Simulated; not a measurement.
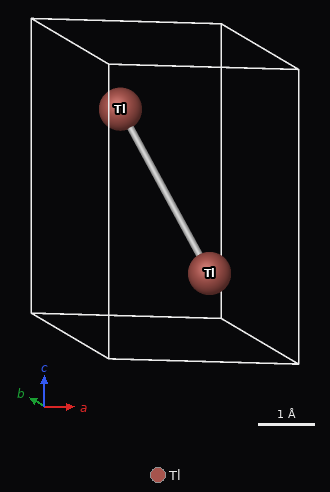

The input geometry (ball-and-stick view of the cell of the calculation, seen slightly off an axis). An atom can appear more than once, as a periodic image.

## Tl: single-point calculation

System: Tl (P6₃/mmc, 2 atoms in the cell).
Method: DFT PBE, scalar-relativistic, plane waves, PAW, no spin polarisation.

It belongs to a series of runs on one base structure; here: bands on a fine mesh, Fermi surface.

What the program printed
```
Engine: dft, x86_64-unknown-linux-gnu
Pseudopotentials: kind: paw
Pseudopotential: Tl, paw, valence charge 13, recommended cutoff 420 eV (normal), Tl.paw
Functional definition: PBE
  parameter kappa = 0.804
  parameter beta = 0.06672455060314922
  exchange = pbe_x(kappa = kappa, mu = beta*pi^2/3)
  correlation = pbe_c(beta = beta)
Crystal: 2 atoms, lattice volume = 57.360 Å³
Basis set: ecut = 420 eV, 1105 PW (Γ), exchange–correlation on 48×48×80 points (8 copies of the dense FFT grid, shifted against one another)
Bands: 17, of which v1, the nominal top of the filled ones, is band 13 counted from 1 (12 counted from 0)
Symmetry: 24 space group operations
Space group: P63/mmc (ITA 194), of the structure as read, at distance tolerance 3.9e-5 Å
k-points: 76 of 864
Non-local potential: Tl, projectors of the file, l = 0: 2, l = 1: 2, l = 2: 2, l = 3: 1
PAW form: soft (Blöchl's): semilocal exchange-correlation on the pseudo side does not see the compensation charge
PAW one-centre angular grid: Tl, 590 points (default); XC on 64 Gauss nodes
Initial density: superposition of atomic densities (neutral atoms: chi_scale 0, normalization atom), corrected by the library's trained network
Initial wavefunctions: pseudopotential atomic-orbital guess
Functional: x = pbe(κ = 0.804, μ = 0.2195149727645171), c = pbe(β = 0.06672455060314922)
SCF iter   1: F=—  HF=-22888.263620 eV  |F-HF|=—  |Δ(HF+E_count)|=         —  Δρ=8.37e-4  dr2=5.24e-4  ethr=1.77e-3  ⟨swp⟩=6.1  Hψ=6446  notcnv=0
preconditioner: auto → Resta (q_TF=auto, 2.391 Å⁻¹)  ε∞=4.3  [insulator: Δε(μ)=0.097 eV  Ē_g=13.766 eV  σ=0.050 eV  W_gap=0.79  n_scr=22 (ndim 8)  ℏωp=25.0 eV  f_vac=0.000  D(μ)=0.48/eV (n_scr^D=2)  ε∞_Penn≈4.3]
SCF iter   2: F=—  HF=-22888.261970 eV  |F-HF|=—  |Δ(HF+E_count)|=   1.65e-3  Δρ=4.86e-4  dr2=2.01e-4  ethr=2.02e-6  ⟨swp⟩=2.0  Hψ=2673  notcnv=0
SCF iter   3: F=—  HF=-22888.261983 eV  |F-HF|=—  |Δ(HF+E_count)|=   1.28e-5  Δρ=1.60e-4  dr2=1.52e-5  ethr=7.74e-7  ⟨swp⟩=2.5  Hψ=1947  notcnv=0
SCF iter   4: F=—  HF=-22888.261981 eV  |F-HF|=—  |Δ(HF+E_count)|=   2.26e-6  Δρ=4.25e-5  dr2=6.22e-7  ethr=5.85e-8  ⟨swp⟩=2.2  Hψ=2229  notcnv=0
SCF iter   5: F=—  HF=-22888.261981 eV  |F-HF|=—  |Δ(HF+E_count)|=   6.40e-7  Δρ=1.19e-5  dr2=6.92e-8  ethr=2.39e-9  ⟨swp⟩=2.0  Hψ=2262  notcnv=0
SCF iter   6: F=—  HF=-22888.261981 eV  |F-HF|=—  |Δ(HF+E_count)|=   1.16e-8  Δρ=4.00e-6  dr2=7.23e-9  ethr=2.66e-10  ⟨swp⟩=2.7  Hψ=2282  notcnv=0
SCF iter   7: F=—  HF=-22888.261981 eV  |F-HF|=—  |Δ(HF+E_count)|=   2.35e-9  Δρ=4.04e-7  dr2=6.75e-11  ethr=2.78e-11  ⟨swp⟩=2.0  Hψ=2220  notcnv=0
SCF iter   8: F=-22888.261981 eV  HF=-22888.261981 eV  |F-HF|=3.64e-12  |Δ(HF+E_count)|=  3.64e-12  Δρ=2.66e-8  dr2=5.07e-13  ethr=1.00e-12  ⟨swp⟩=5.8  Hψ=5829  notcnv=0
SCF 1 converged in 8 iterations: F = -22888.261981 eV  dr2 = 5.07e-13
  greatest PAW one-centre occupation: 0.962 electrons in one spin orbital (limit 2), on the Tl atom at site 1 (counted from 0), in its partial waves of l = 2
```

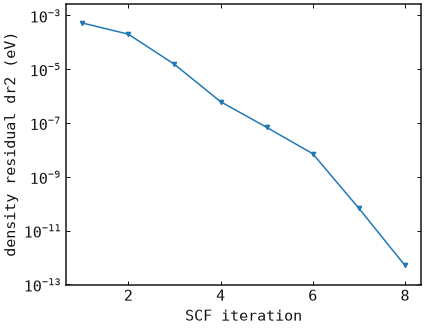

Convergence of the self-consistent field: density residual dr2 against the SCF iteration. The residual falls at every step.

```
NSCF: frozen V_eff on 308 k-points
SCF converged after 8 iterations
Free energy (F): -22888.261981 eV
Harris-Foulkes:  -22888.261981 eV  (|F-HF|=3.64e-12)
Internal energy: -22888.261408 eV  (E = F + TS)
E sigma→0 (E₀):  -22888.261695 eV
Entropy (-TS):   -0.000573 eV (-0.287 meV/atom)
Fermi energy:    10.361273 eV
--- Per-component energies (eV) ---
  E_band       = 15.185688
  E_kinetic    = 667.766102
  E_local      = -1751.754021  (includes V_loc(G=0)·N_el)
  E_nonlocal   = 634.261105
  E_hartree    = 647.433311
  E_xc         = -462.000269
  E_vxc        = -284.993884  (∫ρ·V_xc dr)
  E_paw        = -20327.971068  (= ΣΔE_a)
  E_vpaw       = -544.960312  (= ΣTr[D̂ρ^β])
  E_aug_tail   = 0.000067  (compensation charges beyond the density's cutoff)
  E_ewald      = -2295.996636
  E_smearing   = -0.000573  (= −TS)
  E_closure    = 0.000000  (closes the sum)
  Σ components = -22888.261981   (vs F -22888.261981, Δ=0.00e0)
--- Forces (eV/Å), atoms counted from 1 ---
  atom   1  Tl     0.00000000    -0.00000000     0.00000000
  atom   2  Tl     0.00000000     0.00000000     0.00000000
  max |Σ_I F_I| component: 1.85e-17 eV/Å
--- Stress (GPa, compression-positive) ---
        3.438422       0.000000       0.000000
        0.000000       3.438422       0.000000
        0.000000       0.000000       2.710550
  P = ⅓ Tr σ = 3.1958 GPa (31.958 kbar)
--- Band table (eV; the first three rows and the last of 76) ---
  k-point 0: bands = ["-1.4311", "-1.2050", "-1.1895", "-1.1895", "-1.1365", "-1.1365", "-1.0702", "-1.0702", "-0.7358", "-0.7358", "0.3559", "5.2708", "7.5490", "18.3372", "18.3372", "20.4057", "20.4057"]
  k-point 1: bands = ["-1.4117", "-1.2131", "-1.2131", "-1.2107", "-1.1520", "-1.1520", "-1.0205", "-1.0205", "-0.7460", "-0.7460", "0.5086", "4.2787", "8.8423", "18.4583", "18.4583", "19.4494", "20.2616"]
  k-point 2: bands = ["-1.3602", "-1.2387", "-1.2317", "-1.2317", "-1.1877", "-1.1877", "-0.9307", "-0.9307", "-0.7809", "-0.7809", "0.9814", "2.9130", "11.1084", "16.5603", "18.8041", "18.8041", "19.8566"]
  k-point 75: bands = ["-1.3572", "-1.3572", "-1.1335", "-1.1335", "-1.0177", "-1.0177", "-0.9817", "-0.9817", "-0.7242", "-0.7242", "6.3014", "6.3014", "9.4729", "9.4729", "10.5865", "10.5865", "18.0136"]
--- Fermi surface from the table of eigenstates, both spin states counted (twice the sheets' area in a run without spin) ---
  How far the three rows differ hints at the mesh's error and does not bound it.
  reading                E - E_F (eV)   area (Å⁻²)  resistivity times mean free path along x, y, z (Ω·m²), under one mean free path over the surface
  by tetrahedra                0.0561       27.165  1.3122e-15  1.3122e-15  8.7595e-16
  by the states' slopes  not read: the table lacks a row of a band that the level cuts (widen output.eigenstates.e_range, raise output.eigenstates.top_band)
  on every second point        0.0786       25.137  1.4436e-15  1.4436e-15  9.2482e-16
```

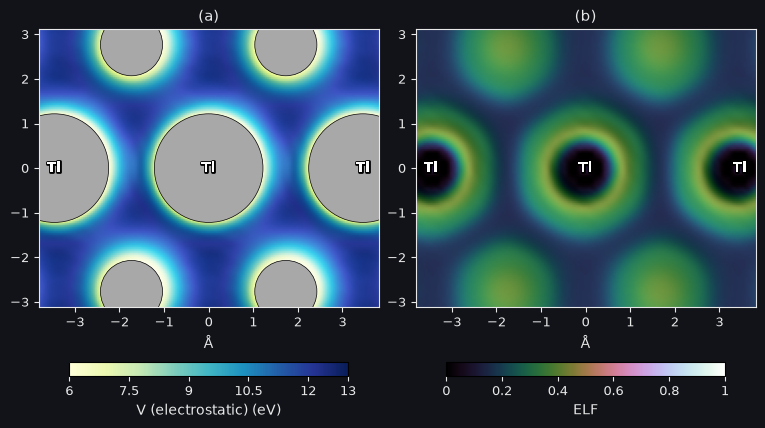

(a) electrostatic potential energy of an electron; (b) electron localisation function on the (100) plane of the conventional cell. Grey discs, where drawn, cover atomic cores. Tl–Tl (3.46 Å): the ELF is about 0.15 at the midpoint (no shared electron pair). Outside the cores the potential energy rises away from the atoms and is highest about 2.1 Å from the nearest atoms; outside the discs it spans about 6 eV, and its zero is arbitrary. Core electrons are frozen (PAW), so the fields are smoothed inside the atomic spheres.

This output came from the following input.

Input
```yaml
crystal:
  lattice:
    - [3.4600006282, 0.0, 0.0]
    - [-1.7300003141, 2.9964484412, 0.0]
    - [0.0, 0.0, 5.5325410045]
  atoms:
    - { symbol: Tl, position: [0.3333333333, 0.6666666667, 0.75] }
    - { symbol: Tl, position: [0.6666666667, 0.3333333333, 0.25] }
basis:
  ecutwfc: 420
  ecutrho_ratio: 4
kpoints:
  mp_grid: { grid: [12, 12, 6] }
hamiltonian:
  xc: pbe
scf:
  occupations: { method: gaussian, width: 0.05 }
output:
  forces: true
  stress: true
  eigenvalues: true
  eigenstates:
    nscf_kmesh: { grid: [20, 20, 12] }
    de_dk: true
    e_range: [-2.5, 2.5]
  write_density: true
  write_potential: true
  elf: true
  volumetric_format: npy
```

Command:
```bash
dft run input.yaml --threads 4 --pin off --max-ram 9216MiB --backend cpu --events-out ev --progress --plain --runs-dir out
```

Summary

```json
{"quantity": "outcome", "value": "converged"}
{"quantity": "space group (tolerance 0.01 Å)", "value": "P6₃/mmc (194)"}
{"quantity": "electrons treated", "value": "26"}
{"quantity": "free energy", "value": "−22888.2620 eV"}
{"quantity": "Fermi energy", "value": "10.361 eV"}
{"quantity": "gap on the k-point mesh", "value": "none (metallic)"}
{"quantity": "pressure", "value": "3.20 GPa"}
{"quantity": "largest force (length of the vector)", "value": "under 0.001 eV/Å"}
{"quantity": "hardware", "value": "4 threads of Intel Xeon @ 2.50GHz (Skylake/Cascade Lake), 32 GiB of memory available, shared host"}
{"quantity": "wall time", "value": "3.1 s (CPU time 11 s)"}
{"quantity": "peak memory", "value": "0.48 GiB"}
```

Remarks

Spin–orbit coupling is left out, which matters for Tl.
